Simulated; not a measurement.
**Run report: TiNH$_{4}$ClOF$_{2}$, nudged elastic band (part 2 of 2)**

TiNH$_{4}$ClOF$_{2}$; RKS PBE0-D4/def2-SVP. It belongs to a series of runs on one base structure; here: band between the two ends.

Geometry of the input (Å):
```
Ti -0.0725  0.0742  -0.0012
N  -0.0013  -0.0785  1.8845
H  -0.8069  -0.3903  2.4261
H  0.5626  0.5551  2.4506
F  1.5496  0.3101  -0.5738
O  -1.0241  1.4690  -0.4756
H  -1.8904  1.8807  -0.4258
F  -0.8844  -1.3559  -0.5601
Cl 1.7663  -2.6949  1.8356
H  1.0334  -1.6022  1.9566
```

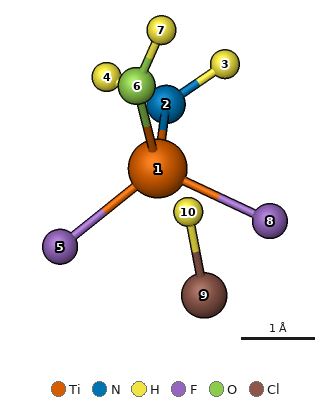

Fig. 1: The starting structure (ball-and-stick view, seen at an oblique angle; atoms are numbered from 1 in the order of the input). Sticks mark near contacts.

**Log, continued**
```
NEB iter  48: max|band force component| = 7.275e-2 eV/Å  barrier→ = 0.0096 eV  barrier← = 1.4247 eV  CI = image 1  Δτ_max = 0.0360 Å  (230 SCF iters)
NEB iter  49: max|band force component| = 6.672e-2 eV/Å  barrier→ = 0.0102 eV  barrier← = 1.4253 eV  CI = image 1  Δτ_max = 0.0360 Å  (241 SCF iters)
NEB iter  50: max|band force component| = 6.273e-2 eV/Å  barrier→ = 0.0114 eV  barrier← = 1.4264 eV  CI = image 1  Δτ_max = 0.0360 Å  (236 SCF iters)
NEB iter  51: max|band force component| = 5.893e-2 eV/Å  barrier→ = 0.0122 eV  barrier← = 1.4272 eV  CI = image 1  Δτ_max = 0.0363 Å  (216 SCF iters)
NEB iter  52: max|band force component| = 8.079e-2 eV/Å  barrier→ = 0.0128 eV  barrier← = 1.4278 eV  CI = image 1  Δτ_max = 0.0180 Å  (238 SCF iters)
NEB iter  53: max|band force component| = 5.258e-2 eV/Å  barrier→ = 0.0128 eV  barrier← = 1.4279 eV  CI = image 1  Δτ_max = 0.0360 Å  (245 SCF iters)
the calculation of the forces begins
reference -44649.14881264 eV, -1640.8259545843 hartree; 38, 38 occupied and 87, 87 virtual orbitals, 1360 factors
1364 factors; integrals over basis functions are off by at most 3.2e-4 eV
mean field -44647.77475157 eV, -1640.7754587717 hartree, gradient 2.6e-5 eV, S^2 0.000000; 1 other end points of the search recorded, 0 dependent functions left out
the calculation of the forces begins
reference -44647.77482793 eV, -1640.7754615776 hartree; 38, 38 occupied and 87, 87 virtual orbitals, 1364 factors
NEB iter  54: max|band force component| = 4.319e-2 eV/Å  barrier→ = 0.0129 eV  barrier← = 1.4279 eV  CI = image 1  Δτ_max = 0.0000 Å  (466 SCF iters)
```

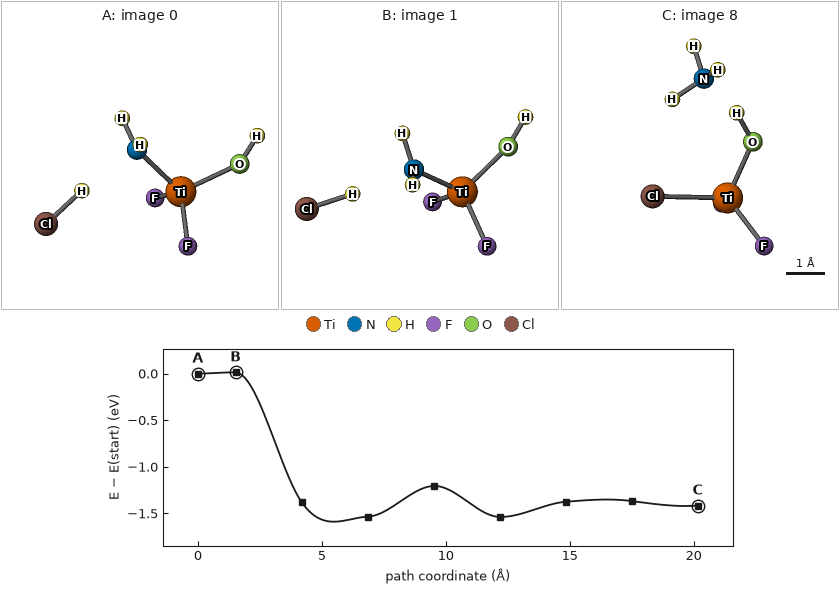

Fig. 2: Images of the last band (counted from 0; ball-and-stick, seen at a tilt) above the energy along the path; the line is a cubic interpolation that uses the forces. The highest image is number 1, 0.013 eV above the start and 1.428 eV above the end (the climbing image); the end lies 1.415 eV below the start. A further maximum stands at image 4, −1.205 eV from the start, so the path isn't one elementary step. The path is 20.16 Å long. The band converged in 54 iterations.

```
Total energy: -44647.95932003 eV, -1640.7822415374 hartree
Atom 0 at     0.041395     0.293726    -0.040822 Å, force    -0.004216    -0.024267    -0.013957 eV/Å
Atom 1 at     0.146340    -0.104096     1.804043 Å, force    -0.013396    -0.006702    -0.009357 eV/Å
Atom 2 at    -0.679477    -0.274212     2.376634 Å, force     0.001874     0.008346     0.008065 eV/Å
Atom 3 at     0.867858     0.332711     2.377856 Å, force     0.002047    -0.005234     0.003773 eV/Å
Atom 4 at     1.522581     1.106214    -0.447048 Å, force     0.000770     0.001176    -0.004427 eV/Å
Atom 5 at    -1.344298     1.295681    -0.367553 Å, force     0.011012     0.033964     0.037269 eV/Å
Atom 6 at    -2.243913     1.602990    -0.496649 Å, force    -0.005173    -0.022912    -0.023494 eV/Å
Atom 7 at    -0.142502    -1.210431    -0.899576 Å, force     0.002726     0.007768     0.004099 eV/Å
Atom 8 at     1.268498    -3.035358     2.248759 Å, force     0.008338    -0.030948     0.005120 eV/Å
Atom 9 at     0.795818    -1.839829     1.961255 Å, force    -0.003981     0.038808    -0.007091 eV/Å
Dipole moment:    -0.739246     0.845256     0.173657 e Å
this run last wrote the band of iteration 54 to [file]
```

**The last band as extended XYZ (Å, eV, eV/Å)**
```
10
Properties=species:S:1:pos:R:3:forces:R:3 image=0 energy=-44647.97212
Ti   -0.0725    0.0742   -0.0012   -0.0010  -0.0131  -0.0014
N    -0.0013   -0.0785    1.8845   -0.0136   0.0090  -0.0056
H    -0.8069   -0.3903    2.4261    0.0036  -0.0029   0.0054
H     0.5626    0.5551    2.4506    0.0017  -0.0004  -0.0002
F     1.5496    0.3101   -0.5738    0.0059   0.0065  -0.0040
O    -1.0241    1.4690   -0.4756    0.0036  -0.0029   0.0033
H    -1.8904    1.8807   -0.4258    0.0004   0.0028   0.0016
F    -0.8844   -1.3559   -0.5601   -0.0011   0.0022   0.0008
Cl    1.7663   -2.6949    1.8356   -0.0012   0.0035   0.0019
H     1.0334   -1.6022    1.9566    0.0017  -0.0045  -0.0019
10
Properties=species:S:1:pos:R:3:forces:R:3 image=1 energy=-44647.95924
Ti    0.0414    0.2937   -0.0408   -0.0042  -0.0243  -0.0140
N     0.1463   -0.1041    1.8040   -0.0134  -0.0067  -0.0094
H    -0.6795   -0.2742    2.3766    0.0019   0.0083   0.0081
H     0.8679    0.3327    2.3779    0.0020  -0.0052   0.0038
F     1.5226    1.1062   -0.4470    0.0008   0.0012  -0.0044
O    -1.3443    1.2957   -0.3676    0.0110   0.0340   0.0373
H    -2.2439    1.6030   -0.4966   -0.0052  -0.0229  -0.0235
F    -0.1425   -1.2104   -0.8996    0.0027   0.0078   0.0041
Cl    1.2685   -3.0354    2.2488    0.0083  -0.0309   0.0051
H     0.7958   -1.8398    1.9613   -0.0040   0.0388  -0.0071
10
Properties=species:S:1:pos:R:3:forces:R:3 image=2 energy=-44649.35124
Ti    0.1412   -0.4088   -0.0003    0.0577  -0.1601   0.0069
N     0.3194   -0.0534    2.2123    0.0177   0.0058   0.0960
H    -0.6112    0.1173    2.5908    0.0157   0.0659   0.0552
H     0.9355    0.7075    2.4910    0.0043   0.0817   0.0238
F     1.5956    0.5157   -0.2496   -0.0045  -0.0948   0.0469
O    -1.2412    0.7104    0.1711    0.0030  -0.1468   0.1276
H    -1.7810    1.0635   -0.5471    0.0725  -0.1352   0.0070
F    -0.2261   -0.9953   -1.5948   -0.0033   0.0582  -0.1643
Cl    0.4332   -2.5460    0.8668   -0.1547   0.1227  -0.3160
H     0.6667   -0.9435    2.5768   -0.0083   0.2026   0.1170
10
Properties=species:S:1:pos:R:3:forces:R:3 image=3 energy=-44649.50611
Ti    0.1179   -0.4949   -0.0087   -0.0166   0.0012  -0.0024
N     0.3659   -0.0542    2.2328    0.0053  -0.0007  -0.0091
H     0.3183   -0.8993    2.8000    0.0063   0.0067   0.0047
H    -0.3898    0.5701    2.5133    0.0073  -0.0037   0.0011
F     1.7946    0.0092   -0.0541    0.0077   0.0011   0.0120
O    -1.0909    0.8079    0.2021   -0.0023  -0.0051  -0.0027
H    -1.5895    1.0989   -0.5717   -0.0077  -0.0052  -0.0003
F    -0.1646   -0.7219   -1.7169    0.0109   0.0064  -0.0072
Cl   -0.3832   -2.5600    0.7031   -0.0110   0.0005   0.0021
H     1.2538    0.4116    2.4171    0.0002  -0.0012   0.0019
10
Properties=species:S:1:pos:R:3:forces:R:3 image=4 energy=-44649.17684
Ti    0.1535   -0.4398    0.0101   -0.0015  -0.0021  -0.0035
N     0.0658   -0.2093    2.2234    0.0059  -0.0049  -0.0031
H    -0.4577   -0.9780    2.6432    0.0014   0.0012   0.0020
H    -0.3842    0.6818    2.4377    0.0013  -0.0007  -0.0005
F     1.4369    0.1536   -0.9942    0.0032   0.0013   0.0033
O    -0.7112    1.1400    0.3065   -0.0039   0.0025   0.0037
H    -0.9897    1.6046   -0.4940   -0.0029  -0.0033  -0.0031
F    -1.0406   -1.1718   -1.0140    0.0020   0.0029  -0.0034
Cl    1.1606   -2.3677    0.7635   -0.0063   0.0015   0.0040
H     0.9988   -0.2461    2.6348    0.0009   0.0016   0.0006
10
Properties=species:S:1:pos:R:3:forces:R:3 image=5 energy=-44649.50889
Ti    0.2325   -0.3666   -0.0267   -0.0252  -0.0431   0.0295
N    -0.3425   -0.4955    2.1889   -0.0143   0.0191  -0.0119
H    -0.8321   -1.3617    2.4100    0.0037   0.0022   0.0013
H    -0.9553    0.2886    2.4114   -0.0057  -0.0090   0.0083
F     0.6415   -0.1480   -1.7104    0.0112  -0.0025  -0.0070
O    -0.0127    1.3658    0.3381    0.0076   0.0167   0.0027
H     0.1299    2.0116   -0.3652    0.0025   0.0014   0.0024
F    -1.2208   -1.3295   -0.2005    0.0079   0.0085   0.0000
Cl    2.1101   -1.3612    0.6864    0.0186   0.0055  -0.0273
H     0.4818   -0.4362    2.7849   -0.0062   0.0012   0.0020
10
Properties=species:S:1:pos:R:3:forces:R:3 image=6 energy=-44649.34655
Ti    0.3586   -0.3478   -0.1533   -0.0306  -0.0338   0.0246
N    -0.3402   -0.4150    2.0783   -0.0042   0.0048  -0.0068
H    -1.3036   -0.1301    2.2567    0.0033  -0.0130  -0.0006
H     0.2763    0.1194    2.6899   -0.0079  -0.0002   0.0010
F     0.9056   -0.4400   -1.8014    0.0032  -0.0022   0.0045
O    -0.0998    1.3557   -0.0668    0.0134   0.0083  -0.0056
H    -0.6271    1.8869    0.5344   -0.0091   0.0196  -0.0060
F    -0.9517   -1.5098   -0.2385    0.0032   0.0190   0.0040
Cl    2.2761   -0.9618    0.8493    0.0191   0.0013  -0.0047
H    -0.2617   -1.3900    2.3683    0.0096  -0.0039  -0.0105
10
Properties=species:S:1:pos:R:3:forces:R:3 image=7 energy=-44649.33856
Ti    0.5733   -0.4753   -0.7917    0.0072  -0.0066  -0.0143
N    -0.6116    0.1333    2.4864   -0.0041   0.0111   0.0099
H    -1.0521    0.7307    3.1835    0.0045   0.0164   0.0231
H     0.3394   -0.0683    2.7977   -0.0004   0.0022   0.0036
F     1.1364    0.0231   -2.3607    0.0072   0.0131  -0.0123
O    -0.1897    0.8249    0.0205   -0.0072  -0.0068   0.0011
H    -0.4568    0.6843    1.0136   -0.0007  -0.0361   0.0113
F    -0.5853   -1.7773   -0.8932    0.0107  -0.0086  -0.0181
Cl    2.1915   -1.1528    0.5774   -0.0030  -0.0016  -0.0078
H    -1.1127   -0.7553    2.4834   -0.0142   0.0168   0.0034
10
Properties=species:S:1:pos:R:3:forces:R:3 image=8 energy=-44649.38716
Ti    0.3520   -0.5964   -0.9244   -0.0145   0.0201  -0.0247
N    -0.3552    0.3013    2.6287   -0.0225   0.0055   0.0170
H    -1.2280    0.0822    3.1076    0.0240   0.0058  -0.0048
H     0.1053    1.0503    3.1445   -0.0111  -0.0179  -0.0134
F     1.5344    0.2287   -1.9085   -0.0260  -0.0158   0.0224
O    -0.4542    0.5206    0.0793    0.0121  -0.0286   0.0046
H    -0.4945    0.5377    1.1294    0.0152   0.0103  -0.0228
F    -0.8028   -1.4377   -1.9272    0.0231   0.0170   0.0199
Cl    1.3323   -1.9938    0.5130   -0.0008   0.0017   0.0003
H     0.2431   -0.5254    2.6746    0.0005   0.0019   0.0016
```

**Key numbers**

```json
{"quantity": "outcome", "value": "converged"}
{"quantity": "highest image above the start", "value": "0.013 eV"}
{"quantity": "highest image above the end", "value": "1.428 eV"}
{"quantity": "hardware", "value": "4 threads of Arm Neoverse V2, 24 GiB of memory available, shared host"}
{"quantity": "wall time", "value": "14 min (CPU time 54 min)"}
{"quantity": "peak memory", "value": "0.39 GiB"}
```

**Notes**

Whether the highest image is a saddle point, and of what order, was not checked.
